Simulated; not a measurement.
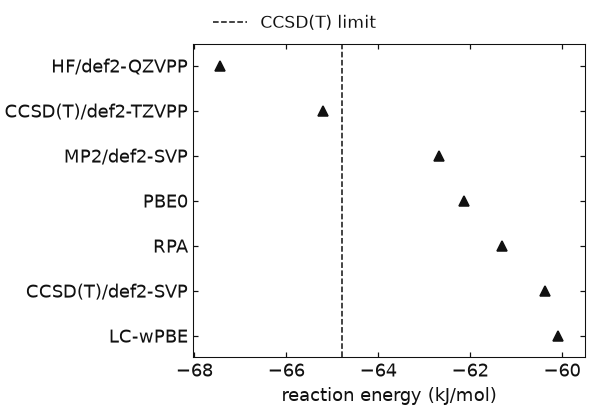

Electronic reaction energy of AsPH₄O (PO[AsH2]) + CH₆OSSi (OCS[SiH3]) → CH₅OPS (OCSP) + SiAsH₅O ([SiH3]O[AsH2]) (SMILES in brackets) at several levels (functionals in def2-TZVPP unless a basis is named), isolated molecules at PBE0-D4 triple-zeta geometries, minima by their frequencies, no zero-point or thermal terms. The line is frozen-core CCSD(T) at the basis limit (MP2 extrapolated from triple and quadruple zeta, plus CCSD(T) less MP2 in a smaller set). RPA holds a correlation term that converges slowly with the basis, so part of the distance to the limit is basis error. The distance of CCSD(T)/def2-TZVPP, MP2/def2-SVP and CCSD(T)/def2-SVP to the limit includes basis error.

> What do zero-point energy and temperature add?

Zero-point change 1.2 kJ/mol; at 298.15 K and 1 bar the CCSD(T) limit plus thermal terms gives an enthalpy of reaction of −64.4 and a free energy of −61.9 kJ/mol (harmonic PBE0-D4 modes, ideal gas).

> Which level comes closest to the line (CCSD(T) limit), and which misses most?

Closest CCSD(T)/def2-TZVPP (−65.2 kJ/mol), against −64.8 kJ/mol; farthest LC-wPBE (−60.1 kJ/mol).

Caveats: no scalar relativity up to krypton; outer-core shells are correlated without core-valence functions, which makes the correlated values less sure; one conformer of each flexible molecule.
